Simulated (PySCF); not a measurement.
# SiH (SMILES [SiH]) at USVWN5/def2-SVP

Aim: the vertical ionisation energy of SiH at USVWN5/def2-SVP, from 2 runs. Input form: a Python script.

The results are computed with PySCF 2.14.0.

14 further runs of the same task are left out: 1 that didn't finish, 13 set aside as unsound or not needed.

## Step 1: The structure to begin with

The species is SiH (2 atoms), meant as a doublet with charge 0. As SMILES, `[SiH]`. Geometry: relaxed at GFN2-xTB.

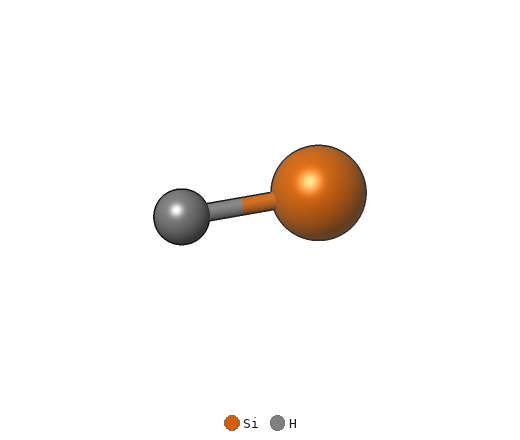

Viewed from a chosen angle; silicon orange, hydrogen grey.

## Step 2: The energy at USVWN5/def2-SVP

File run.py:

```python
# HSi
from pyscf import gto, dft

molecule = gto.Mole()
molecule.atom = '''
Si     0.000000     0.000000     0.000000
H      0.000000     0.000000     1.516560
'''
molecule.spin = 1
molecule.charge = 0
molecule.basis = 'def2-svp'
molecule.max_memory = 1860
molecule.verbose = 3
molecule.build()

ks = dft.UKS(molecule)
ks.xc = 'svwn'
ks.conv_tol = 1e-10
ks.grids.level = 5
ks.kernel()
if not ks.converged:
    ks = ks.newton().run(ks.mo_coeff, ks.mo_occ)

e_tot = ks.e_tot
print('Final energy', e_tot)
```

Started as:

```console
$ OMP_NUM_THREADS=1 python run.py
```

The program printed:

```text
SCF not converged.
SCF energy = -288.711357301485 after 50 cycles  <S^2> = 0.75154793  2S+1 = 2.0015473
converged SCF energy = -288.711357392691  <S^2> = 0.75154792  2S+1 = 2.0015473
Final energy -288.7113573926909
```

Wall time 2.5 s (1 thread of Arm Neoverse V1, shared host); peak memory 0.15 GiB.

## Step 3: The singlet cation

File run.py:

```python
from pyscf import gto, dft

mol = gto.Mole()
mol.atom = '''
Si       0.000000       0.000000       0.000000
H        0.000000       0.000000       1.516560
'''
mol.charge = 1
mol.basis = 'def2-svp'
mol.max_memory = 1860
mol.verbose = 3
mol.build()

ks = dft.RKS(mol, xc='svwn')
ks.grids.level = 5
ks.conv_tol = 1e-10
ks.kernel()
if not ks.converged:
    ks = ks.newton().run(ks.mo_coeff, ks.mo_occ)

etot = ks.e_tot
print('E = %.10f Eh' % etot)
```

Started as:

```console
$ OMP_NUM_THREADS=1 python run.py
```

The program printed:

```text
converged SCF energy = -288.416092758367
E = -288.4160927584 Eh
```

Wall time 1.1 s (1 thread of Arm Neoverse V1, shared host); peak memory 0.13 GiB.

## Step 4: Summary of results

At USVWN5/def2-SVP:

```
                                          quantity          value
                         doublet SiH: total energy  -288.71136 Eh
                        doublet SiH: dipole moment         0.36 D
   doublet SiH: HOMO energy (highest over α and β)       -4.32 eV
    doublet SiH: LUMO energy (lowest over α and β)       -4.32 eV
                                 doublet SiH: ⟨S²⟩          0.752
                      singlet cation: total energy  -288.41609 Eh
                       singlet cation: HOMO energy      -14.27 eV
                       singlet cation: LUMO energy      -11.72 eV
                     singlet cation: HOMO–LUMO gap        2.54 eV
vertical ionisation energy (to the singlet cation)       8.035 eV
```

In words: The vertical ionisation energy comes to 8.03 eV (185 kcal/mol). Only the singlet of the ionised species was computed; a triplet could lie lower.
